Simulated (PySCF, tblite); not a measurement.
# C4H11GeNSi: geometry, infrared bands and NMR shifts

Wanted: the infrared bands and NMR shifts of C4H11GeNSi (`C=C[Si@@H]1C[NH][GeH2][CH2]1`), by calculation.

Computed with tblite 0.8.0 and PySCF 2.14.0, with density-fitted response routines of our own, on a single molecule in the gas phase. Atoms count from 0, in the outputs and in this text.

### 1 The molecule as given

18 atoms, charge 0, multiplicity 1; geometry from: force field or distance geometry start.

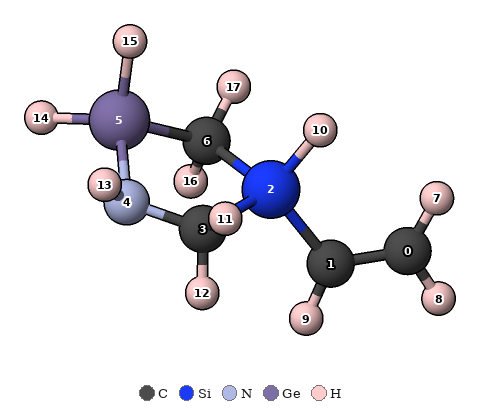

As it starts; carbon dark grey, silicon blue, nitrogen light blue, germanium purple, hydrogen pink, atoms numbered.

### 2 Optimising the geometry with GFN2-xTB

Job settings and geometry (Å):

```
{"job": {"kind": "relax", "xc": "GFN2-xTB", "basis": "xTB"}, "charge": 0, "multiplicity": 1}
C      3.066800    -0.889100     0.016800
C      1.967500    -0.645000    -0.742200
Si     0.363900    -0.278700     0.046200
C     -1.059800    -1.135700    -0.756500
N     -2.126700    -0.271600    -1.042400
Ge    -1.992100     1.344000    -0.215200
C     -0.034400     1.569000    -0.119300
H      3.067500    -0.870100     1.089900
H      3.977400    -1.102500    -0.539800
H      2.064400    -0.684800    -1.816300
H      0.412500    -0.616800     1.469300
H     -1.380000    -2.032000    -0.150100
H     -0.676600    -1.525600    -1.727400
H     -3.023500    -0.726600    -0.726300
H     -2.643000     2.491100    -1.021700
H     -2.637800     1.311700     1.205000
H      0.382400     1.978300    -1.043600
H      0.262600     2.090900     0.797400
```

The run is started by

```sh
$ OMP_NUM_THREADS=1 python probes_run.py task.json out
```

The driver reads the jobs from task.json and runs them one after another.

What it wrote:

```text
step      E/eV     max force
  0    -562.16789    3.132
  1    -562.41077    2.131
  2    -562.48025    0.762
  3    -562.53357    0.603
  4    -562.59783    0.462
  5    -562.62097    0.438
  6    -562.64948    0.352
  7    -562.66485    0.286
  8    -562.68033    0.304
  9    -562.69561    0.364
 10    -562.71005    0.286
 11    -562.72097    0.277
 12    -562.73085    0.225
 13    -562.74037    0.271
 14    -562.74906    0.264
 15    -562.75565    0.176
 16    -562.75950    0.133
 17    -562.76166    0.107
 18    -562.76314    0.079
 19    -562.76414    0.075
 20    -562.76481    0.054
 21    -562.76523    0.134
 22    -562.76565    0.057
 23    -562.76597    0.067
 24    -562.76626    0.070
 25    -562.76655    0.055
 26    -562.76682    0.044
 27    -562.76701    0.031
 28    -562.76718    0.040
 29    -562.76740    0.049
 30    -562.76771    0.053
 31    -562.76805    0.054
 32    -562.76833    0.037
 33    -562.76857    0.045
 34    -562.76883    0.050
 35    -562.76913    0.048
 36    -562.76943    0.050
 37    -562.76969    0.033
 38    -562.76992    0.046
 39    -562.77018    0.048
 40    -562.77050    0.045
 41    -562.77082    0.040
 42    -562.77113    0.042
 43    -562.77149    0.044
 44    -562.77198    0.069
 45    -562.77254    0.076
 46    -562.77297    0.051
 47    -562.77325    0.044
 48    -562.77350    0.046
 49    -562.77386    0.069
 50    -562.77432    0.082
 51    -562.77468    0.055
 52    -562.77488    0.031
 53    -562.77503    0.033
 54    -562.77522    0.045
 55    -562.77546    0.051
 56    -562.77571    0.035
 57    -562.77589    0.032
 58    -562.77605    0.035
 59    -562.77619    0.046
 60    -562.77632    0.037
 61    -562.77643    0.022
 62    -562.77653    0.020
 63    -562.77665    0.031
 64    -562.77682    0.038
 65    -562.77701    0.031
 66    -562.77719    0.034
 67    -562.77734    0.028
 68    -562.77750    0.034
 69    -562.77766    0.033
 70    -562.77781    0.028
 71    -562.77795    0.025
 72    -562.77810    0.031
 73    -562.77828    0.041
 74    -562.77848    0.038
 75    -562.77864    0.036
 76    -562.77876    0.034
 77    -562.77886    0.027
 78    -562.77898    0.028
 79    -562.77910    0.020
 80    -562.77918    0.020
 81    -562.77924    0.021
 82    -562.77930    0.020
 83    -562.77936    0.023
 84    -562.77944    0.031
 85    -562.77956    0.029
 86    -562.77970    0.026
 87    -562.77985    0.030
 88    -562.78000    0.028
 89    -562.78016    0.027
 90    -562.78037    0.038
 91    -562.78067    0.047
 92    -562.78106    0.046
 93    -562.78144    0.053
 94    -562.78174    0.046
 95    -562.78198    0.047
 96    -562.78203    0.043
 97    -562.78230    0.036
 98    -562.78245    0.027
 99    -562.78263    0.022
100    -562.78270    0.019
101    -562.78278    0.018
102    -562.78284    0.018
103    -562.78292    0.015
104    -562.78296    0.014
105    -562.78299    0.009
```

Relaxation path: (not every step is listed)

| step | energy from step 0 (eV) | largest force (eV/Å) |
| --- | --- | --- |
| 0 | 0.0000 | 3.1318 |
| 1 | -0.2429 | 2.1307 |
| 2 | -0.3124 | 0.7621 |
| 3 | -0.3657 | 0.6034 |
| 4 | -0.4299 | 0.4625 |
| 5 | -0.4531 | 0.4377 |
| 6 | -0.4816 | 0.3515 |
| 7 | -0.4970 | 0.2857 |
| 8 | -0.5124 | 0.3037 |
| 17 | -0.5938 | 0.1068 |
| 26 | -0.5989 | 0.0435 |
| 35 | -0.6012 | 0.0485 |
| 44 | -0.6041 | 0.0693 |
| 53 | -0.6071 | 0.0326 |
| 62 | -0.6086 | 0.0204 |
| 71 | -0.6101 | 0.0255 |
| 80 | -0.6113 | 0.0201 |
| 89 | -0.6123 | 0.0271 |
| 98 | -0.6146 | 0.0270 |
| 100 | -0.6148 | 0.0191 |
| 101 | -0.6149 | 0.0179 |
| 102 | -0.6149 | 0.0181 |
| 103 | -0.6150 | 0.0150 |
| 104 | -0.6151 | 0.0136 |
| 105 | -0.6151 | 0.0090 |

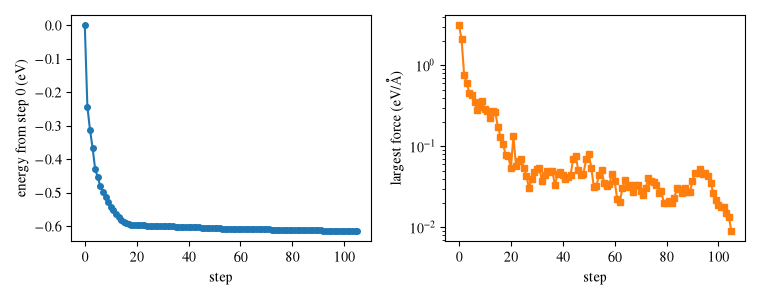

Energy and largest force along the relaxation.

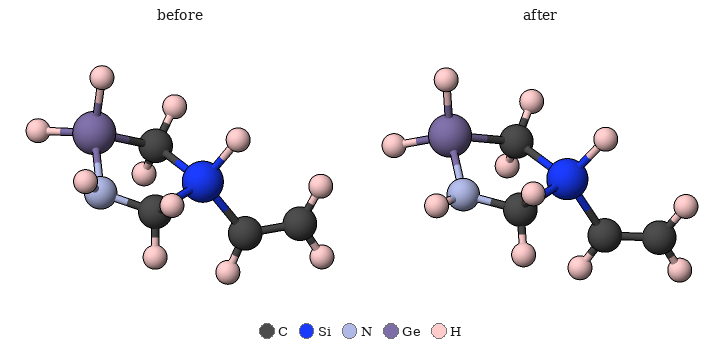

The geometry before (left) and after (right).

Close pairs (by a distance rule), those that changed most:

| bond | before (Å) | after (Å) | change (Å) |
| --- | --- | --- | --- |
| Si2–C3 | 1.845 | 1.919 | +0.074 |
| C1–Si2 | 1.824 | 1.882 | +0.058 |
| C3–N4 | 1.402 | 1.455 | +0.053 |
| N4–H13 | 1.054 | 1.009 | -0.045 |
| Ge5–H14 | 1.546 | 1.510 | -0.036 |
| C0–C1 | 1.358 | 1.322 | -0.036 |
| Ge5–H15 | 1.560 | 1.526 | -0.035 |
| C3–H11 | 1.129 | 1.098 | -0.031 |

The end geometry stands in the next job.

### 3 Infrared spectrum with GFN2-xTB

Job settings and geometry (Å):

```
{"job": {"kind": "ir", "xc": "GFN2-xTB", "basis": "xTB"}, "charge": 0, "multiplicity": 1}
C      3.141033    -1.002001    -0.209704
C      2.016765    -0.561200    -0.748800
Si     0.428241    -0.255598     0.213175
C     -1.045764    -1.208094    -0.563293
N     -2.040172    -0.239296    -0.999972
Ge    -2.050426     1.406917    -0.258744
C     -0.116721     1.566780     0.068462
H      3.209939    -1.224532     0.842146
H      4.042288    -1.159821    -0.782798
H      2.006942    -0.351415    -1.812635
H      0.551272    -0.640009     1.630904
H     -1.457050    -1.906944     0.176758
H     -0.735280    -1.814960    -1.421296
H     -2.889057    -0.672654    -1.330628
H     -2.681892     2.322170    -1.280353
H     -2.873628     1.547923     1.017927
H      0.368083     2.053928    -0.774937
H      0.116666     2.145125     0.957372
```

What it wrote:

```text
mode    cm-1     km/mol
  1      32.3      0.36
  2      44.2      0.00
  3     109.6      2.09
  4     146.5      1.46
  5     170.6      0.52
  6     218.5      0.53
  7     325.3      3.73
  8     398.1     53.48
  9     415.7     56.39
 10     459.7     54.86
 11     489.7      5.22
 12     550.8     44.21
 13     593.5     30.22
 14     614.2     58.04
 15     620.4     39.04
 16     631.8     86.83
 17     653.9     87.37
 18     692.7    175.22
 19     704.4    167.25
 20     735.6     38.00
 21     771.4    243.91
 22     802.7    141.99
 23     848.0    214.27
 24     918.1     17.54
 25     961.4      0.36
 26    1004.5      6.77
 27    1024.5     15.57
 28    1063.2     91.60
 29    1097.2     33.98
 30    1167.8     18.69
 31    1172.1     10.22
 32    1266.4      0.86
 33    1328.1     11.26
 34    1421.0      1.69
 35    1435.0      2.47
 36    1495.1      2.14
 37    1671.5     16.72
 38    1799.4    494.03
 39    1925.1    511.95
 40    2166.7    358.11
 41    2854.1     81.99
 42    2908.6     63.25
 43    2988.8     24.22
 44    3011.9     18.45
 45    3018.2     38.43
 46    3073.4     45.87
 47    3108.6     43.66
 48    3424.8     12.26
```

Which atoms move in the most intense modes:

| cm⁻¹ | km/mol | atoms |
| --- | --- | --- |
| 693 | 175.2 | N4 24 %, H14 18 %, H13 12 % |
| 704 | 167.2 | C6 30 %, H16 18 %, H10 15 %, H17 15 % |
| 771 | 243.9 | Si2 33 %, C6 30 % |
| 803 | 142.0 | H11 25 %, H12 24 %, C3 19 %, Si2 14 % |
| 848 | 214.3 | H14 53 %, H15 44 % |
| 1799 | 494.0 | H15 96 % |
| 1925 | 511.9 | H14 96 % |
| 2167 | 358.1 | H10 97 % |

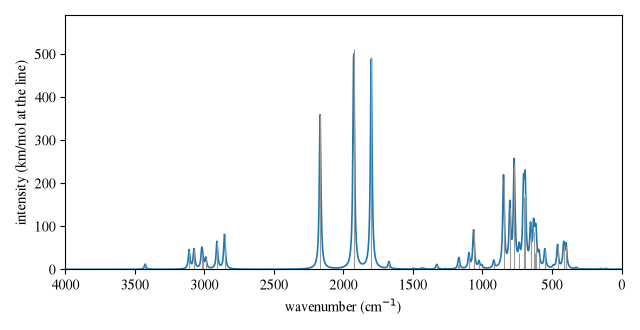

The infrared spectrum from these modes, unscaled. Lines are broadened to a width of 14 cm⁻¹ (Lorentzian).

### 4 NMR shieldings: PBE0/pcSseg-1

The job, as its differences from that of step 3:

```diff
@@ -1,2 +1,2 @@
-{"job": {"kind": "ir", "xc": "GFN2-xTB", "basis": "xTB"}, "charge": 0, "multiplicity": 1}
+{"job": {"kind": "nmr", "xc": "PBE0", "basis": "pcSseg-1"}, "charge": 0, "multiplicity": 1}
 C      3.141033    -1.002001    -0.209704
```

Level: GIAO PBE0/pcSseg-1 NMR shielding, non-relativistic, gas phase.

What it wrote:

```text
coarse grid: 66864 points
cycle   1  E = -2579.2742460402  dE = -1.327e-02  |g| = 9.857e-01  |ddm| = 3.952e+00
cycle   2  E = -2579.2019017673  dE =  7.234e-02  |g| = 1.104e+00  |ddm| = 1.251e+00
cycle   3  E = -2579.3752078407  dE = -1.733e-01  |g| = 1.594e-01  |ddm| = 8.686e-01
cycle   4  E = -2579.3801929618  dE = -4.985e-03  |g| = 6.408e-02  |ddm| = 1.793e-01
cycle   5  E = -2579.3809922584  dE = -7.993e-04  |g| = 1.046e-02  |ddm| = 5.624e-02
cycle   6  E = -2579.3810162103  dE = -2.395e-05  |g| = 4.232e-03  |ddm| = 1.125e-02
cycle   7  E = -2579.3810204317  dE = -4.221e-06  |g| = 1.037e-03  |ddm| = 3.985e-03
final grid: 139880 points
cycle   8  E = -2579.3810215587  dE =  3.329e-07  |g| = 1.623e-03  |ddm| = 3.036e-03
cycle   9  E = -2579.3810202826  dE =  1.276e-06  |g| = 2.767e-03  |ddm| = 3.660e-03
cycle  10  E = -2579.3810222325  dE = -1.950e-06  |g| = 1.594e-04  |ddm| = 2.199e-03
cycle  11  E = -2579.3810222384  dE = -5.903e-09  |g| = 3.529e-05  |ddm| = 1.711e-04
cycle  12  E = -2579.3810222385  dE = -1.737e-10  |g| = 5.625e-06  |ddm| = 2.702e-05
converged SCF energy = -2579.3810222385

GIAO shielding tensors (ppm)
atom      isotropic    diamagn.    paramagn.     s11        s22        s33       span
  0 C       44.956     252.207    -207.252    -80.617     52.645    162.838    243.455
  1 C       41.832     261.943    -220.110    -79.064     34.615    169.946    249.010
  2 Si     354.002     881.294    -527.292    314.363    357.615    390.028     75.665
  3 C      152.578     251.142     -98.564    133.768    135.689    188.277     54.509
  4 N      253.761     322.886     -69.125    195.992    228.865    336.428    140.436
  5 Ge    1367.483    2755.201   -1387.718   1214.112   1342.848   1545.488    331.377
  6 C      194.803     256.184     -61.380    184.091    198.138    202.181     18.090
  7 H       25.515      31.051      -5.536     21.408     24.696     30.441      9.033
  8 H       25.349      27.578      -2.229     21.889     24.590     29.568      7.679
  9 H       25.222      31.870      -6.648     21.859     24.744     29.064      7.206
 10 H       26.962      30.809      -3.847     24.012     24.496     32.377      8.365
 11 H       28.788      31.198      -2.410     23.021     27.089     36.255     13.234
 12 H       28.806      31.412      -2.606     23.643     26.936     35.839     12.196
 13 H       32.084      31.387       0.698     20.072     30.088     46.092     26.020
 14 H       26.702      28.487      -1.785     19.800     21.193     39.115     19.314
 15 H       26.559      28.728      -2.169     19.831     20.847     39.000     19.169
 16 H       31.503      31.690      -0.187     25.737     28.170     40.604     14.867
 17 H       31.499      31.061       0.438     25.998     27.722     40.777     14.779
```

Run time: 2.5 min. Hardware: 1 thread of AMD EPYC, shared host; peak memory 1 GiB.

Shifts follow as δ = σ(reference) − σ, with reference shieldings (ppm) from runs at the same level and on the same kind of geometry: ¹H TMS 31.72, ¹³C TMS 186.9, ²⁹Si TMS 349.2, ¹⁵N NH3 267.7, ⁷³Ge GeMe4 1331. The references are single molecules in the gas phase, so shifts against H2O, NH3, PH3, H3PO4 or CFCl3 are not on the usual liquid scales and can be off by tens of ppm.

| atoms | environment | σ (ppm) | δ (ppm) |
| --- | --- | --- | --- |
| C1 | alkene CH | 41.8 | 145.1 |
| C0 | terminal =CH2 carbon | 45.0 | 142.0 |
| C3 | sp3 CH2 bonded to N and Si | 152.6 | 34.3 |
| C6 | sp3 CH2 bonded to Ge and Si | 194.8 | -7.9 |
| H9 | hydrogen on an alkene CH | 25.22 | 6.49 |
| H8 | hydrogen on a terminal =CH2 carbon | 25.35 | 6.37 |
| H7 | hydrogen on a terminal =CH2 carbon | 25.51 | 6.20 |
| H15 | hydrogen on a germanium bonded to C, N, in a 5-membered ring | 26.56 | 5.16 |
| H14 | hydrogen on a germanium bonded to C, N, in a 5-membered ring | 26.70 | 5.01 |
| H10 | hydrogen on a silicon bonded to 3 C, in a 5-membered ring | 26.96 | 4.76 |
| H11 | hydrogen on an sp3 CH2 bonded to N and Si | 28.79 | 2.93 |
| H12 | hydrogen on an sp3 CH2 bonded to N and Si | 28.81 | 2.91 |
| H17 | hydrogen on an sp3 CH2 bonded to Ge and Si | 31.50 | 0.22 |
| H16 | hydrogen on an sp3 CH2 bonded to Ge and Si | 31.50 | 0.21 |
| H13 | hydrogen on a nitrogen bonded to C, Ge, in a 5-membered ring | 32.08 | -0.37 |
| Si2 | silicon bonded to 3 C, H, in a 5-membered ring | 354.0 | -4.8 |
| N4 | nitrogen bonded to C, Ge, H, in a 5-membered ring | 253.8 | 14.0 |
| Ge5 | germanium bonded to C, N, 2 H, in a 5-membered ring | 1367 | -37 |

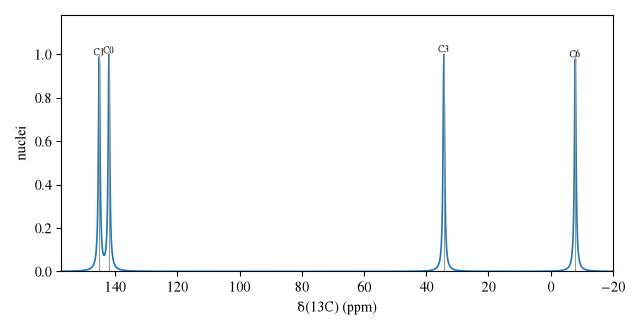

¹³C lines at the computed shifts, without couplings. Lines are broadened to a width of 0.61 ppm (Lorentzian).

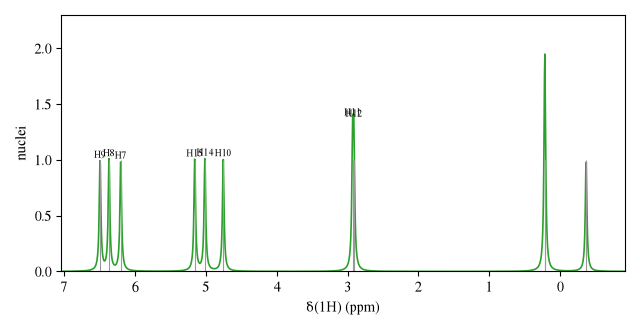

¹H lines at the computed shifts, without couplings. Lines are broadened to a width of 0.03 ppm (Lorentzian).

The run also stored atomic charges by several schemes (e):

| atoms | Mulliken | IAO | Hirshfeld | ESP fit |
| --- | --- | --- | --- | --- |
| C0 | -0.15 | -0.28 | -0.09 | -0.33 |
| C1 | -0.50 | -0.42 | -0.14 | -0.39 |
| Si2 | 0.93 | 0.90 | 0.36 | 0.61 |
| C3 | -0.30 | -0.43 | -0.12 | -0.13 |
| N4 | -0.73 | -0.65 | -0.26 | -0.67 |
| Ge5 | 0.60 | 0.76 | 0.37 | 0.50 |
| C6 | -0.80 | -0.80 | -0.24 | -0.53 |

ESP fit charges:

C0 -0.33; C1 -0.39; Si2 0.61; C3 -0.13; N4 -0.67; Ge5 0.50; C6 -0.53; H7 0.16; H8 0.17; H9 0.20; H10 -0.13; H11 0.06; H12 0.07; H13 0.34; H14 -0.10; H15 -0.11; H16 0.15; H17 0.13

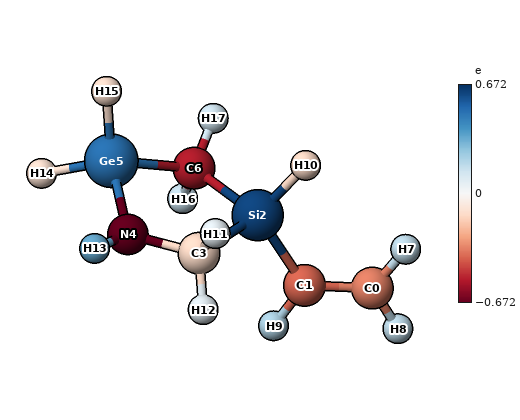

ESP fit charges, as colours on the atoms.

Mayer bond orders: C0–C1 1.99, C1–Si2 0.91, Si2–C3 0.89, C3–N4 0.94, N4–Ge5 0.90, Ge5–C6 0.98, C6–Si2 0.86.

Ring of atoms Si2, C3, N4, Ge5, C6: NICS(0) -5.4, NICS(1) -3.0, NICS(1)zz -1.5 ppm (means of both faces).

The fields below are evaluated on a grid from the run's orbitals.

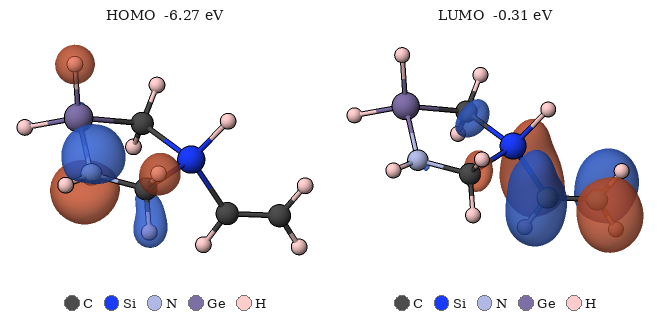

Frontier orbitals at PBE0/pcSseg-1; each surface holds 70 % of the orbital's density, blue and red mark the sign.

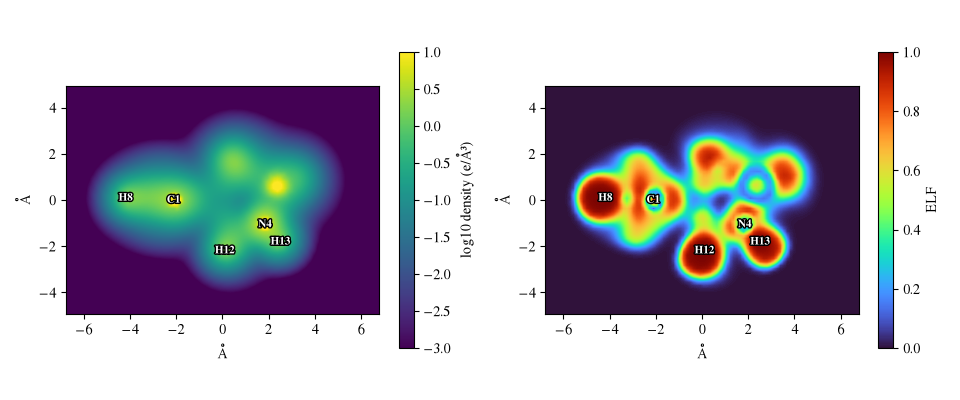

Density (left) and ELF (right) in a plane through or near 5 of the atoms.

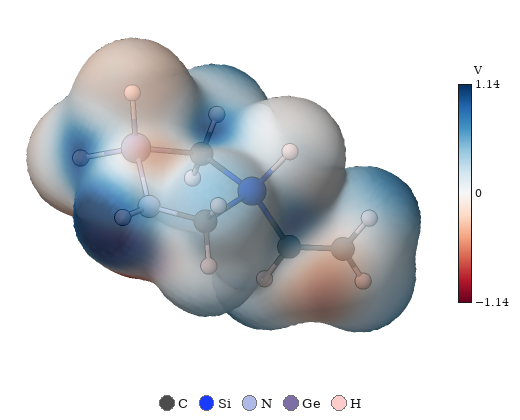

Electrostatic potential on the surface of density 0.002 e/bohr³; red is low, blue high. It runs from -1.02 V near N4 to 1.14 V near H13.

### 5 Outcome

| quantity | value |
| --- | --- |
| strongest single infrared mode (GFN2-xTB) | 1925 cm⁻¹, 512 km/mol |
| zero-point energy (GFN2-xTB) | 83.4 kcal/mol |
| ¹³C shifts against TMS (PBE0/pcSseg-1) | 145.1, 142.0, 34.3, -7.9 ppm |
| ¹H shifts against TMS (PBE0/pcSseg-1) | 6.49, 6.37, 6.20, 5.16, 5.01, 4.76, 2.93, 2.91, 0.22, 0.21, -0.37 ppm |
| ²⁹Si shifts against TMS (PBE0/pcSseg-1) | -4.8 ppm |
| ¹⁵N shifts against NH3 (PBE0/pcSseg-1) | 14.0 ppm |
| ⁷³Ge shifts against GeMe4 (PBE0/pcSseg-1) | -37 ppm |
| surface potential, least and greatest | -1.02 V and 1.14 V |

In words: Over 105 steps the energy fell by 0.615 eV; of the close pairs, Si2–C3 changed most, 1.845 to 1.919 Å. No mode is imaginary among the 48: a minimum at this level. The strongest single mode, at 1925 cm⁻¹, moves mainly H14. GFN2-xTB is a fitted tight-binding method: band positions and strengths are rough. Its intensities can rank the bands wrongly. The most deshielded carbon is C1 (alkene CH), at 145.1 ppm: the olefinic region. H9 (hydrogen on an alkene CH) lies farthest downfield among hydrogen, at 6.49 ppm; olefinic region. At PBE0/pcSseg-1: The largest span, 331 ppm, is at Ge5, where the paramagnetic term is -1388 ppm. By nearest atom (PBE0/pcSseg-1), the HOMO sits on N4 61 %; H11, H13, H15 about 8 % each and the LUMO on C0, C1 about 28 % each; H7, H8 about 8 % each. Spin-orbit coupling is left out, which matters for shieldings and couplings at and beside the heavy atoms.
